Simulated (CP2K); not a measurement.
# CH5FGeO (SMILES [CH3][GeH]([OH])[F]): revPBE-D3(BJ)/TZV2P-MOLOPT-PBE-GTH (core potential)

What is the energy change on altering one bond length of CH5FGeO at revPBE-D3(BJ)/TZV2P-MOLOPT-PBE-GTH (core potential)? 

The results are computed with CP2K 2026.2.

**1. The system as given**

CH5FGeO has 9 atoms, charge 0, and is taken as a singlet. As SMILES, `[CH3][GeH]([OH])[F]`. The coordinates come from a PBE0-D4/def2-TZVP relaxation. This is one conformer, not always the lowest.

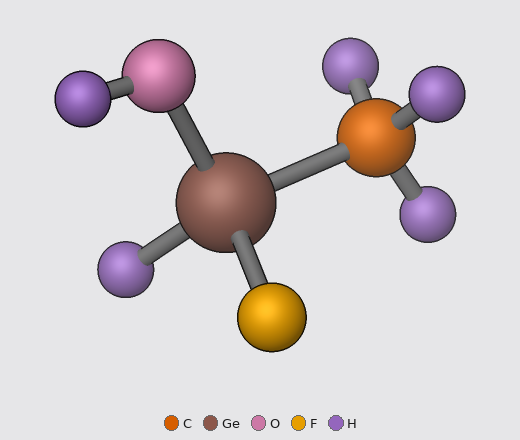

Viewed from a chosen angle; carbon orange, germanium brown, oxygen pink, fluorine amber, hydrogen purple.

**2. The energy at revPBE-D3(BJ)/TZV2P-MOLOPT-PBE-GTH (core potential)**

The input, molecule.xyz:

```xyz
9

C     -0.669000     0.976900    -0.584200
Ge     0.088300    -0.643700     0.121500
O      1.270000    -0.170700     1.345500
F      0.974400    -1.438600    -1.153800
H      0.138900     1.624900    -0.924600
H     -1.237900     1.493500     0.189700
H     -1.327100     0.751300    -1.423500
H     -0.865500    -1.725100     0.656800
H      1.716500    -0.914700     1.755500
```

The input, run.inp:

```
&FORCE_EVAL
   METHOD QS
   &DFT
      BASIS_SET_FILE_NAME BASIS_MOLOPT_UZH
      POTENTIAL_FILE_NAME POTENTIAL_UZH
      CHARGE 0
      MULTIPLICITY 1
      ! Quickstep
      &QS
         METHOD GPW
         EPS_DEFAULT 1.0E-10
      &END QS
      ! plane-wave cutoff in Ry
      &MGRID
         CUTOFF 400
         REL_CUTOFF 50
         NGRIDS 4
      &END MGRID
      ! cluster boundary conditions
      &POISSON
         PERIODIC NONE
         POISSON_SOLVER MULTIPOLE
      &END POISSON
      &SCF
         SCF_GUESS ATOMIC
         EPS_SCF 1.0E-06
         MAX_SCF 80
         ADDED_MOS 3
         &DIAGONALIZATION
            ALGORITHM STANDARD
         &END DIAGONALIZATION
         &MIXING
            METHOD BROYDEN_MIXING
            ALPHA 0.3
            NBUFFER 8
         &END MIXING
      &END SCF
      &XC
         &XC_FUNCTIONAL
            &PBE
               PARAMETRIZATION REVPBE
            &END PBE
         &END XC_FUNCTIONAL
         &VDW_POTENTIAL
            POTENTIAL_TYPE PAIR_POTENTIAL
            &PAIR_POTENTIAL
               TYPE DFTD3(BJ)
               PARAMETER_FILE_NAME dftd3.dat
               REFERENCE_FUNCTIONAL revPBE
               R_CUTOFF 15
            &END PAIR_POTENTIAL
         &END VDW_POTENTIAL
      &END XC
      ! extra output
      &PRINT
         &MOMENTS
            PERIODIC F
            REFERENCE COM
            MAX_MOMENT 1
         &END MOMENTS
         &MO ON
            ENERGIES T
            OCCUPATION_NUMBERS T
            NDIGITS 6
            &EACH
               QS_SCF 0
            &END EACH
            ADD_LAST NUMERIC
         &END MO
         &HIRSHFELD OFF
         &END HIRSHFELD
      &END PRINT
   &END DFT
   &SUBSYS
      ! box in angstrom
      &CELL
         ABC [angstrom] 10 10.3 10.2
         PERIODIC NONE
      &END CELL
      &TOPOLOGY
         COORD_FILE_NAME molecule.xyz
         COORD_FILE_FORMAT XYZ
         &CENTER_COORDINATES
         &END CENTER_COORDINATES
      &END TOPOLOGY
      &KIND C
         BASIS_SET TZV2P-MOLOPT-PBE-GTH-q4
         POTENTIAL GTH-PBE-q4
      &END KIND
      &KIND Ge
         BASIS_SET TZV2P-MOLOPT-PBE-GTH-q4
         POTENTIAL GTH-PBE-q4
      &END KIND
      &KIND O
         BASIS_SET TZV2P-MOLOPT-PBE-GTH-q6
         POTENTIAL GTH-PBE-q6
      &END KIND
      &KIND F
         BASIS_SET TZV2P-MOLOPT-PBE-GTH-q7
         POTENTIAL GTH-PBE-q7
      &END KIND
      &KIND H
         BASIS_SET TZV2P-MOLOPT-PBE-GTH-q1
         POTENTIAL GTH-PBE-q1
      &END KIND
   &END SUBSYS
&END FORCE_EVAL

&GLOBAL
   PROJECT run
   RUN_TYPE ENERGY
   PRINT_LEVEL MEDIUM
&END GLOBAL
```

Command:

```bash
$ OMP_NUM_THREADS=1 cp2k.psmp run.inp > run.out
```

Standard output:

```text
CP2K| version string:                                       CP2K version 2026.2
[...]
 GLOBAL| Method name                                                        CP2K
[...]
 GLOBAL| Run type                                                         ENERGY
[...]
 DFT| Spin restricted Kohn-Sham (RKS) calculation                            RKS
 DFT| Multiplicity                                                             1
[...]
 DFT| Charge                                                                   0
[...]
 FUNCTIONAL| PBE:
[...]
 QS| Method:                                                                 GPW
[...]
 QS| Density cutoff [a.u.]:                                                200.0
[...]
 QS| Relative density cutoff [a.u.]:                                        25.0
[...]
                             - Atoms:                                          9
[...]
                             - Spherical basis functions:                    186
[...]
 Number of electrons:                                                         26
[...]
     1 NoMix/Diag. 0.30E+00    3.4     1.23867042       -52.4763663483 -5.25E+01
[...]
    22 Broy./Diag. 0.30E+00    4.2     0.00000059       -52.9718248445 -3.37E-07
  *** SCF run converged in    22 steps ***
[...]
  Overlap energy of the core charge distribution:               0.00000193124364
  Self energy of the core charge distribution:               -134.60968821132474
  Core Hamiltonian energy:                                     38.74688063791773
  Hartree energy:                                              55.89804648510235
  Exchange-correlation energy:                                -12.99407442832973
  Dispersion energy:                                           -0.01299125911334
  Total energy:                                               -52.97182484450409
[...]
                     Mulliken Population Analysis
 #  Atom  Element  Kind  Atomic population                           Net charge
       1     C        1          4.026237                             -0.026237
       2     Ge       2          3.033503                              0.966497
       3     O        3          6.497730                             -0.497730
       4     F        4          7.480142                             -0.480142
       5     H        5          0.967804                              0.032196
       6     H        5          0.983388                              0.016612
       7     H        5          0.980208                              0.019792
       8     H        5          1.125169                             -0.125169
       9     H        5          0.905821                              0.094179
 # Total charge                             26.000000                 -0.000000
[...]
  Dipole moment [Debye]
    X= -0.1661812E+01 Y=  0.4075725E+00 Z=  0.9255876E+00  Total=      1.9453655
 ENERGY| Total FORCE_EVAL ( QS ) energy [hartree]            -52.971824844504091
[...]
```

It took 93 s on 1 thread of Intel Xeon Platinum 8259CL at 2.50GHz (Skylake/Cascade Lake), shared host; peak memory 1.5 GiB.

**3. The distorted shape, same level**

The input, qs.inp:

```
&GLOBAL
    PROJECT qs
    RUN_TYPE ENERGY
    PRINT_LEVEL MEDIUM
&END GLOBAL
&FORCE_EVAL
    METHOD Quickstep
    &DFT
        BASIS_SET_FILE_NAME BASIS_MOLOPT_UZH
        POTENTIAL_FILE_NAME POTENTIAL_UZH
        &QS
            METHOD GPW
            EPS_DEFAULT 1.0E-10
        &END QS
        &MGRID
            CUTOFF 400
            REL_CUTOFF 50
            NGRIDS 4
        &END MGRID
        &POISSON
            PERIODIC NONE
            POISSON_SOLVER MULTIPOLE
        &END POISSON
        &SCF
            SCF_GUESS ATOMIC
            EPS_SCF 1.0E-06
            MAX_SCF 30
            &OT
                MINIMIZER DIIS
                PRECONDITIONER FULL_SINGLE_INVERSE
            &END OT
            &OUTER_SCF
                EPS_SCF 1.0E-06
                MAX_SCF 8
            &END OUTER_SCF
        &END SCF
        &XC
            &XC_FUNCTIONAL
                &PBE
                    PARAMETRIZATION REVPBE
                &END PBE
            &END XC_FUNCTIONAL
            &VDW_POTENTIAL
                POTENTIAL_TYPE PAIR_POTENTIAL
                &PAIR_POTENTIAL
                    TYPE DFTD3(BJ)
                    PARAMETER_FILE_NAME dftd3.dat
                    REFERENCE_FUNCTIONAL revPBE
                    R_CUTOFF 15
                &END PAIR_POTENTIAL
            &END VDW_POTENTIAL
        &END XC
        &PRINT
            &MOMENTS
                PERIODIC F
                REFERENCE COM
                MAX_MOMENT 1
            &END MOMENTS
            &MO_CUBES
                NLUMO 3
                NHOMO -1
                WRITE_CUBE F
            &END MO_CUBES
            &HIRSHFELD OFF
            &END HIRSHFELD
        &END PRINT
    &END DFT
    &SUBSYS
        &CELL
            ABC 10 10.7 10.9
            PERIODIC NONE
        &END CELL
        &COORD
            C     -1.377892     1.612831     0.436057
            Ge    -0.620592    -0.007769     1.141757
            O      0.561108     0.465231     2.365757
            F      0.974400    -1.438600    -1.153800
            H     -0.569992     2.260831     0.095657
            H     -1.946792     2.129431     1.209957
            H     -2.035992     1.387231    -0.403243
            H     -1.574392    -1.089169     1.677057
            H      1.007608    -0.278769     2.775757
        &END COORD
        &TOPOLOGY
            &CENTER_COORDINATES
            &END CENTER_COORDINATES
        &END TOPOLOGY
        &KIND C
            BASIS_SET TZV2P-MOLOPT-PBE-GTH-q4
            POTENTIAL GTH-PBE-q4
        &END KIND
        &KIND Ge
            BASIS_SET TZV2P-MOLOPT-PBE-GTH-q4
            POTENTIAL GTH-PBE-q4
        &END KIND
        &KIND O
            BASIS_SET TZV2P-MOLOPT-PBE-GTH-q6
            POTENTIAL GTH-PBE-q6
        &END KIND
        &KIND F
            BASIS_SET TZV2P-MOLOPT-PBE-GTH-q7
            POTENTIAL GTH-PBE-q7
        &END KIND
        &KIND H
            BASIS_SET TZV2P-MOLOPT-PBE-GTH-q1
            POTENTIAL GTH-PBE-q1
        &END KIND
    &END SUBSYS
&END FORCE_EVAL
```

Command:

```bash
$ OMP_NUM_THREADS=1 cp2k.psmp -i qs.inp > qs.out 2>&1
```

Standard output, shortened:

```text
CP2K| version string:                                       CP2K version 2026.2
[...]
 GLOBAL| Method name                                                        CP2K
[...]
 GLOBAL| Run type                                                         ENERGY
[...]
 DFT| Spin restricted Kohn-Sham (RKS) calculation                            RKS
 DFT| Multiplicity                                                             1
[...]
 DFT| Charge                                                                   0
[...]
 FUNCTIONAL| PBE:
[...]
 QS| Method:                                                                 GPW
[...]
 QS| Density cutoff [a.u.]:                                                200.0
[...]
 QS| Relative density cutoff [a.u.]:                                        25.0
[...]
                             - Atoms:                                          9
[...]
                             - Spherical basis functions:                    186
[...]
 Number of electrons:                                                         26
[...]
     1 OT DIIS     0.80E-01    3.2     0.11433713       -50.9182444546 -5.09E+01
[...]
     9 OT DIIS     0.80E-01    3.2     0.00000073       -52.8430457585 -1.11E-10
  *** SCF run converged in     9 steps ***
[...]
  Overlap energy of the core charge distribution:               0.00000180904287
  Self energy of the core charge distribution:               -134.60968821132474
  Core Hamiltonian energy:                                     38.37231821112669
  Hartree energy:                                              56.24720529769608
  Exchange-correlation energy:                                -12.84025566001502
  Dispersion energy:                                           -0.01262720502154
  Total energy:                                               -52.84304575849566
[...]
                     Mulliken Population Analysis
 #  Atom  Element  Kind  Atomic population                           Net charge
       1     C        1          4.019249                             -0.019249
       2     Ge       2          3.129302                              0.870698
       3     O        3          6.437926                             -0.437926
[...]
  Dipole moment [Debye]
    X= -0.4419760E+01 Y=  0.3356275E+01 Z=  0.5204193E+01  Total=      7.6080541
[...]
 HOMO - LUMO gap [eV] :    0.874182
 ENERGY| Total FORCE_EVAL ( QS ) energy [hartree]            -52.843045758495656
[...]
```

Run time: 2.4 min. Hardware: 1 thread of Intel Xeon Platinum 8259CL at 2.50GHz (Skylake/Cascade Lake), shared host; peak memory 0.97 GiB.

**4. Summary of results**

Level: revPBE-D3(BJ)/TZV2P-MOLOPT-PBE-GTH (core potential).

| quantity | value |
| --- | --- |
| first shape: total energy | -52.97182 Eh |
| first shape: dipole moment | 1.95 D |
| first shape: HOMO energy | -7.28 eV |
| first shape: LUMO energy | -0.24 eV |
| first shape: HOMO–LUMO gap | 7.05 eV |
| first shape: dispersion energy | -34.11 kJ/mol |
| distorted shape: total energy | -52.84305 Eh |
| distorted shape: dipole moment | 7.61 D |
| distorted shape: HOMO energy | -5.37 eV |
| distorted shape: LUMO energy | -4.50 eV |
| distorted shape: HOMO–LUMO gap | 0.87 eV |
| distorted shape: dispersion energy | -33.15 kJ/mol |
| energy change with the Ge2–F4 bond stretched from 1.745 to 3.140 Å | 3.504 eV |

One bond (distorted shape) is far stretched, which a spin-restricted single reference describes badly; a broken-symmetry solution may lie lower. With the Ge2–F4 bond stretched from 1.745 to 3.140 Å the energy rises by 3.50 eV (81 kcal/mol). The first shape isn't relaxed at this level, so the change isn't measured from a minimum. A restricted reference can't describe the breaking bond well at this length.
